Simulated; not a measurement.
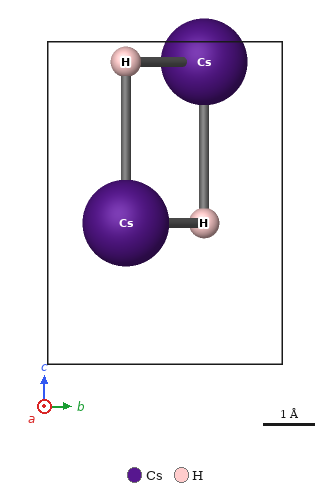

*The input geometry (ball-and-stick view of the cell of the calculation, along the a axis).*

Near neighbours in the crystal (not all of them lie inside the picture): Cs has 5 H at 3.08 to 3.18 Å; H has 5 Cs at 3.08 to 3.18 Å.

**Molecular dynamics, with input and output: CsH (part 1 of 2)**

- system: CsH (P6₃/mmc, 4 atoms in the cell)
- method: DFT, PBE, plane waves, PAW, no spin polarisation

The structure was built on a prototype by a generator. The geometry comes from this level: r2SCAN. It belongs to a series of runs on one base structure; here: NVT, Nosé–Hoover thermostat at 2200 K.

The input
```yaml
crystal:
  lattice:
    - [5.3394202767, -1.0e-10, 0.0]
    - [-2.6697101383, 4.6240736011, 0.0]
    - [0.0, 0.0, 6.3516047824]
  atoms:
    - { symbol: Cs, position: [0.3333333333, 0.6666666667, -0.0624994659] }
    - { symbol: Cs, position: [0.6666666667, 0.3333333333, 0.4375005341] }
    - { symbol: H, position: [0.3333333333, 0.6666666667, 0.4374994659] }
    - { symbol: H, position: [0.6666666667, 0.3333333333, 0.9374994659] }
kpoints:
  mp_grid: { grid: [6, 6, 2] }
hamiltonian:
  xc: pbe
scf:
  occupations: { method: fermi_dirac, width: 0.19 }
md:
  ensemble: nvt_nose_hoover
  temperature: 2200
  timestep: 1.0
  n_steps: 40
  initial_velocities: maxwell_boltzmann
  seed: 5653
```

Machine: 4 threads of Arm Neoverse N1, 16 GiB of memory available, shared host.

Launch command:
```bash
dft run input.yaml --threads 4 --pin off --max-ram 3686MiB --backend cpu --events-out ev --progress --plain --runs-dir out
```

What the program printed
```
Warning: md: disabling space-group detection — thermal motion breaks the input geometry's symmetry, so no spatial operation reduces the k-mesh or symmetrises the density; time reversal is kept, so that k and −k are solved as one point where they differ and the mesh holds both, and exact exchange and, on two spinor components, a DFT+U term hold to it where the run has them: on two components no moment then forms, and a state that bears one, which a typed moment (crystal.atoms[].spin; refused beside efield: under a hybrid functional) reaches, can lie lower, under hf by electronvolts; crystal.symmetry.detect: false (a key that needs symmetry detection or time reversal refuses this as the deck is read) with time_reversal: false beside it drops time reversal too
band count auto-derived: 15 (N_el = 20.0; filled up to band 10; 14 by the electrons, moments and atoms)
Engine: dft, aarch64-unknown-linux-gnu
Pseudopotentials: kind: paw
Pseudopotential: Cs, paw, valence charge 9, recommended cutoff 420 eV (normal), Cs.paw
Pseudopotential: H, paw, valence charge 1, recommended cutoff 420 eV (normal), H.paw
Functional definition: PBE
  parameter kappa = 0.804
  parameter beta = 0.06672455060314922
  exchange = pbe_x(kappa = kappa, mu = beta*pi^2/3)
  correlation = pbe_c(beta = beta)
Crystal: 4 atoms, lattice volume = 156.820 Å³
Basis set: ecut = 420 eV, 3039 PW (Γ), exchange–correlation on 72×72×90 points (8 copies of the dense FFT grid, shifted against one another)
Bands: 15, of which v1, the nominal top of the filled ones, is band 10 counted from 1 (9 counted from 0)
Symmetry: 1 space group operations
k-points: 40 of 72 (time reversal used)
Non-local potential: Cs, projectors of the file, l = 0: 3, l = 1: 2, l = 2: 2, l = 3: 2
Non-local potential: H, projectors of the file, l = 0: 2, l = 1: 1
PAW form: soft (Blöchl's): semilocal exchange-correlation on the pseudo side does not see the compensation charge
PAW one-centre angular grid: Cs, 194 points (default); XC on 64 Gauss nodes
PAW one-centre angular grid: H, 110 points (default); XC on 64 Gauss nodes
Initial density: superposition of atomic densities (neutral atoms: chi_scale 0, normalization atom), corrected by the library's trained network
Initial wavefunctions: pseudopotential atomic-orbital guess
Functional: x = pbe(κ = 0.804, μ = 0.2195149727645171), c = pbe(β = 0.06672455060314922)
SCF iter   1: F=—  HF=-11373.789959 eV  |F-HF|=—  |Δ(HF+E_count)|=         —  Δρ=9.86e-4  dr2=2.76e-3  ethr=1.77e-3  ⟨swp⟩=6.8  Hψ=3643  notcnv=0
preconditioner: auto → Resta (q_TF=auto, 1.936 Å⁻¹)  ε∞=2.3  [insulator: Δε(μ)=2.940 eV  Ē_g=10.452 eV  σ=0.190 eV  W_gap=1.00  n_scr=20 (ndim 8)  ℏωp=11.9 eV  f_vac=0.153  D(μ)=0.01/eV (n_scr^D=0)  ε∞_Penn≈2.3]
SCF iter   2: F=—  HF=-11373.791588 eV  |F-HF|=—  |Δ(HF+E_count)|=   1.63e-3  Δρ=4.68e-4  dr2=6.53e-4  ethr=1.38e-5  ⟨swp⟩=2.3  Hψ=1269  notcnv=0
SCF iter   3: F=—  HF=-11373.793219 eV  |F-HF|=—  |Δ(HF+E_count)|=   1.63e-3  Δρ=1.25e-4  dr2=6.98e-5  ethr=3.26e-6  ⟨swp⟩=2.4  Hψ=961  notcnv=0
SCF iter   4: F=—  HF=-11373.793471 eV  |F-HF|=—  |Δ(HF+E_count)|=   2.52e-4  Δρ=2.79e-5  dr2=3.47e-6  ethr=3.49e-7  ⟨swp⟩=2.2  Hψ=974  notcnv=0
SCF iter   5: F=—  HF=-11373.793480 eV  |F-HF|=—  |Δ(HF+E_count)|=   9.17e-6  Δρ=6.23e-6  dr2=8.80e-8  ethr=1.73e-8  ⟨swp⟩=2.3  Hψ=1003  notcnv=0
SCF iter   6: F=-11373.793480 eV  HF=-11373.793480 eV  |F-HF|=3.83e-9  |Δ(HF+E_count)|=   2.55e-7  Δρ=1.33e-6  dr2=2.74e-9  ethr=2.00e-11  ⟨swp⟩=3.4  Hψ=2638  notcnv=0
SCF 1 converged in 6 iterations: F = -11373.793480 eV  dr2 = 2.74e-9
  greatest PAW one-centre occupation: 0.926 electrons in one spin orbital (limit 2), on the Cs atom at site 1 (counted from 0), in its partial waves of l = 0
md step     0: t =     0.00 fs  T =  2200.0 K  F+E_penalty+E_count = -11373.79348001 eV  E_kin = 0.853116 eV  conserved = -11372.94036402 eV  (6 SCF iters)
Initial density: handed on by an earlier stage of this run
Initial wavefunctions: those handed on with the density
iter 1 solved again at ethr=5.21e-5 eV; its pass at ethr=3.10e-3 eV (dr2=1.04e-2 eV) is discarded
SCF iter   1: F=—  HF=-11373.792948 eV  |F-HF|=—  |Δ(HF+E_count)|=         —  Δρ=2.17e-3  dr2=1.06e-2  ethr=5.21e-5  ⟨swp⟩=2.1  Hψ=4161  notcnv=0
preconditioner: auto → Resta (q_TF=auto, 1.936 Å⁻¹)  ε∞=2.3  [insulator: Δε(μ)=2.971 eV  Ē_g=10.464 eV  σ=0.190 eV  W_gap=1.00  n_scr=20 (ndim 8)  ℏωp=11.9 eV  f_vac=0.161  D(μ)=0.01/eV (n_scr^D=0)  ε∞_Penn≈2.3]
SCF iter   2: F=—  HF=-11373.790884 eV  |F-HF|=—  |Δ(HF+E_count)|=   2.06e-3  Δρ=1.12e-3  dr2=3.05e-3  ethr=5.21e-5  ⟨swp⟩=1.0  Hψ=608  notcnv=0
SCF iter   3: F=—  HF=-11373.790217 eV  |F-HF|=—  |Δ(HF+E_count)|=   6.67e-4  Δρ=9.65e-5  dr2=1.42e-5  ethr=1.53e-5  ⟨swp⟩=2.0  Hψ=673  notcnv=0
SCF iter   4: F=—  HF=-11373.790246 eV  |F-HF|=—  |Δ(HF+E_count)|=   2.94e-5  Δρ=3.17e-5  dr2=2.34e-6  ethr=7.10e-8  ⟨swp⟩=2.2  Hψ=992  notcnv=0
SCF iter   5: F=—  HF=-11373.790249 eV  |F-HF|=—  |Δ(HF+E_count)|=   2.58e-6  Δρ=7.50e-6  dr2=1.41e-7  ethr=1.17e-8  ⟨swp⟩=2.0  Hψ=968  notcnv=0
SCF iter   6: F=—  HF=-11373.790249 eV  |F-HF|=—  |Δ(HF+E_count)|=   1.15e-8  Δρ=1.57e-6  dr2=5.47e-9  ethr=7.05e-10  ⟨swp⟩=3.0  Hψ=1073  notcnv=0
SCF iter   7: F=-11373.790249 eV  HF=-11373.790249 eV  |F-HF|=6.55e-11  |Δ(HF+E_count)|=   1.04e-8  Δρ=4.46e-7  dr2=4.80e-10  ethr=2.00e-11  ⟨swp⟩=4.5  Hψ=1979  notcnv=0
SCF 2 converged in 7 iterations: F = -11373.790249 eV  dr2 = 4.80e-10
md step     1: t =     1.00 fs  T =  2191.6 K  F+E_penalty+E_count = -11373.79024856 eV  E_kin = 0.849850 eV  conserved = -11372.94039890 eV  (7 SCF iters)
[... from here on the SCF iterations and repeated set-up lines of each step are left out, up to the last step ...]
SCF 3 converged in 7 iterations: F = -11373.780314 eV  dr2 = 6.90e-10
md step     2: t =     2.00 fs  T =  2165.9 K  F+E_penalty+E_count = -11373.78031361 eV  E_kin = 0.839887 eV  conserved = -11372.94042725 eV  (7 SCF iters)
SCF 4 converged in 7 iterations: F = -11373.763428 eV  dr2 = 3.53e-10
md step     3: t =     3.00 fs  T =  2122.3 K  F+E_penalty+E_count = -11373.76342831 eV  E_kin = 0.822989 eV  conserved = -11372.94044437 eV  (7 SCF iters)
SCF 5 converged in 7 iterations: F = -11373.739550 eV  dr2 = 4.18e-10
md step     4: t =     4.00 fs  T =  2060.8 K  F+E_penalty+E_count = -11373.73955021 eV  E_kin = 0.799120 eV  conserved = -11372.94044411 eV  (7 SCF iters)
SCF 6 converged in 5 iterations: F = -11373.708932 eV  dr2 = 2.60e-9
md step     5: t =     5.00 fs  T =  1981.9 K  F+E_penalty+E_count = -11373.70893162 eV  E_kin = 0.768545 eV  conserved = -11372.94041983 eV  (5 SCF iters)
SCF 7 converged in 4 iterations: F = -11373.672235 eV  dr2 = 2.32e-9
md step     6: t =     6.00 fs  T =  1887.5 K  F+E_penalty+E_count = -11373.67223464 eV  E_kin = 0.731940 eV  conserved = -11372.94036151 eV  (4 SCF iters)
SCF 8 converged in 4 iterations: F = -11373.630649 eV  dr2 = 1.57e-9
md step     7: t =     7.00 fs  T =  1780.7 K  F+E_penalty+E_count = -11373.63064927 eV  E_kin = 0.690506 eV  conserved = -11372.94026192 eV  (4 SCF iters)
SCF 9 converged in 4 iterations: F = -11373.585976 eV  dr2 = 1.11e-9
md step     8: t =     8.00 fs  T =  1666.0 K  F+E_penalty+E_count = -11373.58597555 eV  E_kin = 0.646047 eV  conserved = -11372.94012096 eV  (4 SCF iters)
SCF 10 converged in 4 iterations: F = -11373.540615 eV  dr2 = 9.06e-10
md step     9: t =     9.00 fs  T =  1549.7 K  F+E_penalty+E_count = -11373.54061535 eV  E_kin = 0.600960 eV  conserved = -11372.93994694 eV  (4 SCF iters)
SCF 11 converged in 7 iterations: F = -11373.497423 eV  dr2 = 4.74e-10
md step    10: t =    10.00 fs  T =  1439.2 K  F+E_penalty+E_count = -11373.49742348 eV  E_kin = 0.558082 eV  conserved = -11372.93976032 eV  (7 SCF iters)
SCF 12 converged in 4 iterations: F = -11373.459394 eV  dr2 = 2.98e-10
md step    11: t =    11.00 fs  T =  1341.9 K  F+E_penalty+E_count = -11373.45939397 eV  E_kin = 0.520378 eV  conserved = -11372.93959010 eV  (4 SCF iters)
SCF 13 converged in 3 iterations: F = -11373.429215 eV  dr2 = 9.24e-10
md step    12: t =    12.00 fs  T =  1264.9 K  F+E_penalty+E_count = -11373.42921457 eV  E_kin = 0.490505 eV  conserved = -11372.93946860 eV  (3 SCF iters)
SCF 14 converged in 3 iterations: F = -11373.408790 eV  dr2 = 1.32e-9
md step    13: t =    13.00 fs  T =  1212.9 K  F+E_penalty+E_count = -11373.40878968 eV  E_kin = 0.470345 eV  conserved = -11372.93942068 eV  (3 SCF iters)
SCF 15 converged in 4 iterations: F = -11373.398872 eV  dr2 = 3.31e-10
md step    14: t =    14.00 fs  T =  1187.9 K  F+E_penalty+E_count = -11373.39887234 eV  E_kin = 0.460645 eV  conserved = -11372.93945500 eV  (4 SCF iters)
SCF 16 converged in 3 iterations: F = -11373.398935 eV  dr2 = 3.91e-9
md step    15: t =    15.00 fs  T =  1188.5 K  F+E_penalty+E_count = -11373.39893455 eV  E_kin = 0.460894 eV  conserved = -11372.93956129 eV  (3 SCF iters)
SCF 17 converged in 4 iterations: F = -11373.407327 eV  dr2 = 5.31e-10
md step    16: t =    16.00 fs  T =  1210.7 K  F+E_penalty+E_count = -11373.40732727 eV  E_kin = 0.469474 eV  conserved = -11372.93971222 eV  (4 SCF iters)
SCF 18 converged in 3 iterations: F = -11373.421681 eV  dr2 = 3.00e-9
md step    17: t =    17.00 fs  T =  1248.3 K  F+E_penalty+E_count = -11373.42168090 eV  E_kin = 0.484057 eV  conserved = -11372.93987314 eV  (3 SCF iters)
SCF 19 converged in 3 iterations: F = -11373.439420 eV  dr2 = 1.27e-9
md step    18: t =    18.00 fs  T =  1294.8 K  F+E_penalty+E_count = -11373.43942028 eV  E_kin = 0.502104 eV  conserved = -11372.94001269 eV  (3 SCF iters)
SCF 20 converged in 3 iterations: F = -11373.458244 eV  dr2 = 1.60e-9
md step    19: t =    19.00 fs  T =  1344.4 K  F+E_penalty+E_count = -11373.45824362 eV  E_kin = 0.521337 eV  conserved = -11372.94010962 eV  (3 SCF iters)
SCF 21 converged in 6 iterations: F = -11373.476456 eV  dr2 = 1.72e-9
md step    20: t =    20.00 fs  T =  1392.7 K  F+E_penalty+E_count = -11373.47645602 eV  E_kin = 0.540071 eV  conserved = -11372.94015562 eV  (6 SCF iters)
SCF 22 converged in 3 iterations: F = -11373.493110 eV  dr2 = 3.44e-9
md step    21: t =    21.00 fs  T =  1437.3 K  F+E_penalty+E_count = -11373.49310964 eV  E_kin = 0.557354 eV  conserved = -11372.94015473 eV  (3 SCF iters)
SCF 23 converged in 4 iterations: F = -11373.507963 eV  dr2 = 2.09e-10
md step    22: t =    22.00 fs  T =  1477.5 K  F+E_penalty+E_count = -11373.50796335 eV  E_kin = 0.572932 eV  conserved = -11372.94011923 eV  (4 SCF iters)
SCF 24 converged in 3 iterations: F = -11373.521311 eV  dr2 = 1.32e-9
md step    23: t =    23.00 fs  T =  1513.9 K  F+E_penalty+E_count = -11373.52131124 eV  E_kin = 0.587079 eV  conserved = -11372.94006554 eV  (3 SCF iters)
SCF 25 converged in 4 iterations: F = -11373.533742 eV  dr2 = 1.93e-10
md step    24: t =    24.00 fs  T =  1548.2 K  F+E_penalty+E_count = -11373.53374203 eV  E_kin = 0.600367 eV  conserved = -11372.94001114 eV  (4 SCF iters)
SCF 26 converged in 4 iterations: F = -11373.545890 eV  dr2 = 2.20e-10
md step    25: t =    25.00 fs  T =  1581.9 K  F+E_penalty+E_count = -11373.54589017 eV  E_kin = 0.613415 eV  conserved = -11372.93996990 eV  (4 SCF iters)
SCF 27 converged in 4 iterations: F = -11373.558229 eV  dr2 = 2.01e-10
md step    26: t =    26.00 fs  T =  1616.1 K  F+E_penalty+E_count = -11373.55822932 eV  E_kin = 0.626687 eV  conserved = -11372.93995028 eV  (4 SCF iters)
SCF 28 converged in 3 iterations: F = -11373.570942 eV  dr2 = 3.97e-9
md step    27: t =    27.00 fs  T =  1651.4 K  F+E_penalty+E_count = -11373.57094247 eV  E_kin = 0.640366 eV  conserved = -11372.93995437 eV  (3 SCF iters)
SCF 29 converged in 4 iterations: F = -11373.583883 eV  dr2 = 5.72e-10
md step    28: t =    28.00 fs  T =  1687.3 K  F+E_penalty+E_count = -11373.58388340 eV  E_kin = 0.654309 eV  conserved = -11372.93997865 eV  (4 SCF iters)
SCF 30 converged in 4 iterations: F = -11373.596622 eV  dr2 = 5.56e-10
md step    29: t =    29.00 fs  T =  1722.9 K  F+E_penalty+E_count = -11373.59662249 eV  E_kin = 0.668093 eV  conserved = -11372.94001581 eV  (4 SCF iters)
SCF 31 converged in 6 iterations: F = -11373.608554 eV  dr2 = 1.60e-9
md step    30: t =    30.00 fs  T =  1756.5 K  F+E_penalty+E_count = -11373.60855377 eV  E_kin = 0.681120 eV  conserved = -11372.94005619 eV  (6 SCF iters)
SCF 32 converged in 3 iterations: F = -11373.619030 eV  dr2 = 3.69e-9
md step    31: t =    31.00 fs  T =  1786.5 K  F+E_penalty+E_count = -11373.61902986 eV  E_kin = 0.692752 eV  conserved = -11372.94008882 eV  (3 SCF iters)
SCF 33 converged in 4 iterations: F = -11373.627491 eV  dr2 = 5.15e-10
md step    32: t =    32.00 fs  T =  1811.4 K  F+E_penalty+E_count = -11373.62749082 eV  E_kin = 0.702430 eV  conserved = -11372.94010857 eV  (4 SCF iters)
SCF 34 converged in 4 iterations: F = -11373.633560 eV  dr2 = 2.81e-10
md step    33: t =    33.00 fs  T =  1830.4 K  F+E_penalty+E_count = -11373.63355959 eV  E_kin = 0.709775 eV  conserved = -11372.94011359 eV  (4 SCF iters)
SCF 35 converged in 4 iterations: F = -11373.637090 eV  dr2 = 1.34e-9
md step    34: t =    34.00 fs  T =  1842.9 K  F+E_penalty+E_count = -11373.63708967 eV  E_kin = 0.714637 eV  conserved = -11372.94010250 eV  (4 SCF iters)
SCF 36 converged in 4 iterations: F = -11373.638162 eV  dr2 = 4.56e-10
md step    35: t =    35.00 fs  T =  1849.2 K  F+E_penalty+E_count = -11373.63816241 eV  E_kin = 0.717089 eV  conserved = -11372.94007867 eV  (4 SCF iters)
SCF 37 converged in 4 iterations: F = -11373.637043 eV  dr2 = 4.23e-10
md step    36: t =    36.00 fs  T =  1850.0 K  F+E_penalty+E_count = -11373.63704252 eV  E_kin = 0.717386 eV  conserved = -11372.94004726 eV  (4 SCF iters)
SCF 38 converged in 4 iterations: F = -11373.634107 eV  dr2 = 2.81e-10
md step    37: t =    37.00 fs  T =  1846.1 K  F+E_penalty+E_count = -11373.63410654 eV  E_kin = 0.715895 eV  conserved = -11372.94001393 eV  (4 SCF iters)
SCF 39 converged in 4 iterations: F = -11373.629761 eV  dr2 = 2.20e-10
md step    38: t =    38.00 fs  T =  1838.7 K  F+E_penalty+E_count = -11373.62976126 eV  E_kin = 0.713017 eV  conserved = -11372.93998383 eV  (4 SCF iters)
SCF 40 converged in 4 iterations: F = -11373.624369 eV  dr2 = 3.11e-10
md step    39: t =    39.00 fs  T =  1828.6 K  F+E_penalty+E_count = -11373.62436854 eV  E_kin = 0.709105 eV  conserved = -11372.93996099 eV  (4 SCF iters)
iter 1 solved again at ethr=3.58e-5 eV; its pass at ethr=3.10e-3 eV (dr2=7.17e-3 eV) is discarded
SCF iter   1: F=—  HF=-11373.620041 eV  |F-HF|=—  |Δ(HF+E_count)|=         —  Δρ=1.83e-3  dr2=7.41e-3  ethr=3.58e-5  ⟨swp⟩=2.3  Hψ=4188  notcnv=0
preconditioner: auto → Resta (q_TF=auto, 1.936 Å⁻¹)  ε∞=2.3  [insulator: Δε(μ)=2.617 eV  Ē_g=10.408 eV  σ=0.190 eV  W_gap=1.00  n_scr=20 (ndim 8)  ℏωp=11.9 eV  f_vac=0.159  D(μ)=0.01/eV (n_scr^D=0)  ε∞_Penn≈2.3]
SCF iter   2: F=—  HF=-11373.618616 eV  |F-HF|=—  |Δ(HF+E_count)|=   1.43e-3  Δρ=9.34e-4  dr2=2.10e-3  ethr=3.58e-5  ⟨swp⟩=1.0  Hψ=600  notcnv=0
SCF iter   3: F=—  HF=-11373.618167 eV  |F-HF|=—  |Δ(HF+E_count)|=   4.49e-4  Δρ=7.85e-5  dr2=9.12e-6  ethr=1.05e-5  ⟨swp⟩=2.0  Hψ=680  notcnv=0
SCF iter   4: F=—  HF=-11373.618187 eV  |F-HF|=—  |Δ(HF+E_count)|=   2.07e-5  Δρ=2.64e-5  dr2=1.49e-6  ethr=4.56e-8  ⟨swp⟩=2.0  Hψ=973  notcnv=0
SCF iter   5: F=—  HF=-11373.618189 eV  |F-HF|=—  |Δ(HF+E_count)|=   2.06e-6  Δρ=6.06e-6  dr2=1.15e-7  ethr=7.44e-9  ⟨swp⟩=2.0  Hψ=973  notcnv=0
SCF iter   6: F=—  HF=-11373.618189 eV  |F-HF|=—  |Δ(HF+E_count)|=   4.85e-9  Δρ=1.59e-6  dr2=5.73e-9  ethr=5.76e-10  ⟨swp⟩=2.4  Hψ=985  notcnv=0
SCF iter   7: F=-11373.618189 eV  HF=-11373.618189 eV  |F-HF|=3.02e-10  |Δ(HF+E_count)|=   8.83e-9  Δρ=4.07e-7  dr2=3.73e-10  ethr=2.00e-11  ⟨swp⟩=4.0  Hψ=1962  notcnv=0
SCF 41 converged in 7 iterations: F = -11373.618189 eV  dr2 = 3.73e-10
md step    40: t =    40.00 fs  T =  1816.5 K  F+E_penalty+E_count = -11373.61818933 eV  E_kin = 0.704419 eV  conserved = -11372.93994778 eV  (7 SCF iters)
```

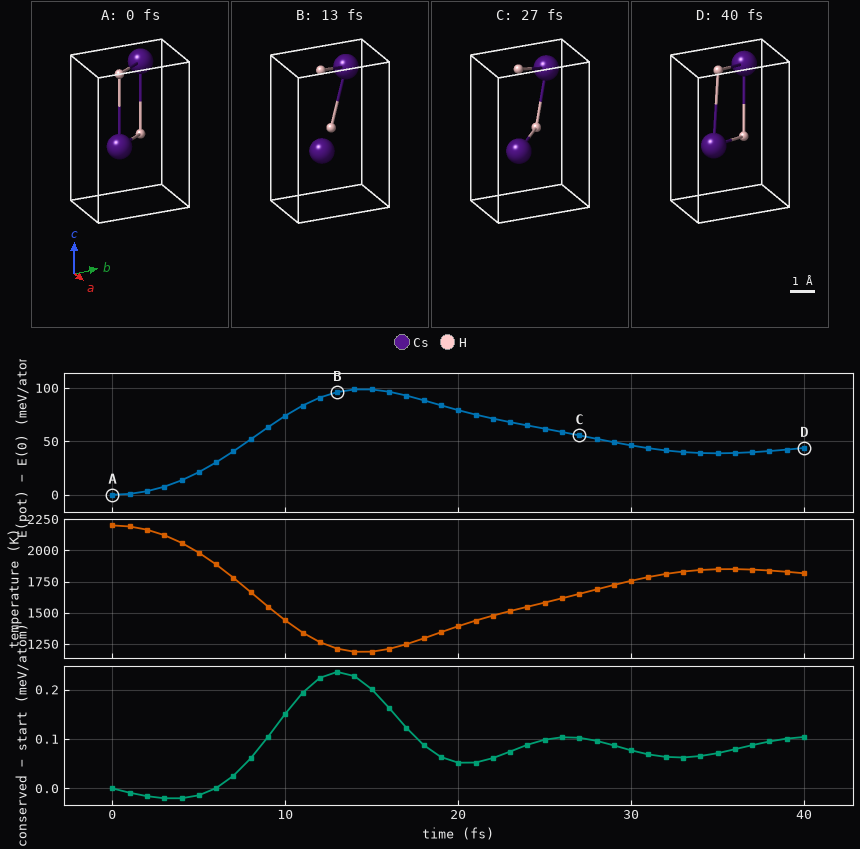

*Frames of the molecular dynamics (ball-and-stick, simulation cell, seen slightly off an axis) above the curves, on which the letters mark them.*

The trajectory kept here has 41 frames over 40 fs. The temperature starts at 2200 K, ranges from 1188 to 2200 K and averages 1699 K over the second half. The potential energy ends 43.8 meV/atom above its first value. The conserved quantity stays within 0.26 meV/atom. With the common drift removed, the root-mean-square displacement is 0.30 Å.

```
SCF converged after 7 iterations
Free energy (F): -11373.618189 eV
Harris-Foulkes:  -11373.618189 eV  (|F-HF|=3.02e-10)
Internal energy: -11373.615735 eV  (E = F + TS)
E sigma→0 (E₀):  -11373.616962 eV
Entropy (-TS):   -0.002454 eV (-0.614 meV/atom)
Fermi energy:    3.466165 eV
--- Per-component energies (eV) ---
  E_band       = -143.148562
  E_kinetic    = 311.301100
  E_local      = -658.547267  (includes V_loc(G=0)·N_el)
  E_nonlocal   = 62.890227
  E_hartree    = 230.122138
  E_xc         = -366.965928
  E_vxc        = -276.530116  (∫ρ·V_xc dr)
  E_paw        = -10134.273597  (= ΣΔE_a)
  E_vpaw       = -42.504619  (= ΣTr[D̂ρ^β])
  E_aug_tail   = -0.002174  (compensation charges beyond the density's cutoff)
  E_ewald      = -818.140236
  E_smearing   = -0.002454  (= −TS)
  E_closure    = 0.000000  (closes the sum)
  Σ components = -11373.618189   (vs F -11373.618189, Δ=0.00e0)
--- Forces (eV/Å), atoms counted from 1 ---
  atom   1  Cs    -0.00285527    -0.24756287     0.16223925
  atom   2  Cs     0.31415831     0.10318390    -0.06037035
  atom   3  H     -0.36319426     0.00555122     0.00658191
  atom   4  H      0.05188733     0.13882610    -0.10844660
  max |Σ_I F_I| component: 4.20e-6 eV/Å
--- MD trajectory: 40 steps, t = 0.0 → 40.0 fs ---
  final state: T = 1816.5 K   F+E_penalty+E_count = -11373.61818933 eV   E_kin = 0.704419 eV
  conserved energy: peak-to-peak 1.024e-3 eV (2.559e-4 eV/atom) over 40.0 fs
```

Trajectory as extended XYZ (Å, eV, eV/Å), 41 frames, from step=0 to step=40
```
4
Lattice="5.3394 -0.0000 0.0000 -2.6697 4.6241 0.0000 0.0000 0.0000 6.3516" Properties=species:S:1:pos:R:3:forces:R:3 step=0 time_fs=0.0 energy=-11373.79348 temperature=2200.0
Cs    0.0000    3.0827   -0.3970    0.0000   0.0000   0.0000
Cs    2.6697    1.5414    2.7788    0.0000   0.0000   0.0000
H     0.0000    3.0827    2.7788    0.0000   0.0000   0.0000
H     2.6697    1.5414    5.9546    0.0000   0.0000   0.0000
4
Lattice="5.3394 -0.0000 0.0000 -2.6697 4.6241 0.0000 0.0000 0.0000 6.3516" Properties=species:S:1:pos:R:3:forces:R:3 step=1 time_fs=1.0 energy=-11373.79025 temperature=2191.6
Cs    0.0015    3.0876   -0.3991   -0.0300  -0.0086   0.0198
Cs    2.6689    1.5368    2.7805   -0.0475  -0.0288   0.0118
H    -0.0616    3.0363    2.8119    0.0498   0.0339  -0.0187
H     2.6338    1.5395    5.9813    0.0277   0.0035  -0.0130
4
Lattice="5.3394 -0.0000 0.0000 -2.6697 4.6241 0.0000 0.0000 0.0000 6.3516" Properties=species:S:1:pos:R:3:forces:R:3 step=2 time_fs=2.0 energy=-11373.78031 temperature=2165.9
Cs    0.0031    3.0926   -0.4012   -0.0588  -0.0152   0.0390
Cs    2.6681    1.5322    2.7822   -0.1025  -0.0609   0.0232
H    -0.1228    2.9903    2.8448    0.1068   0.0707  -0.0364
H     2.5982    1.5377    6.0079    0.0544   0.0054  -0.0258
```

Run time: the PBE dynamics run behind this (4 atoms in its input) took 95 s of wall time on 4 threads of Arm Neoverse N1. The machine was shared with other jobs. The program was a development build.
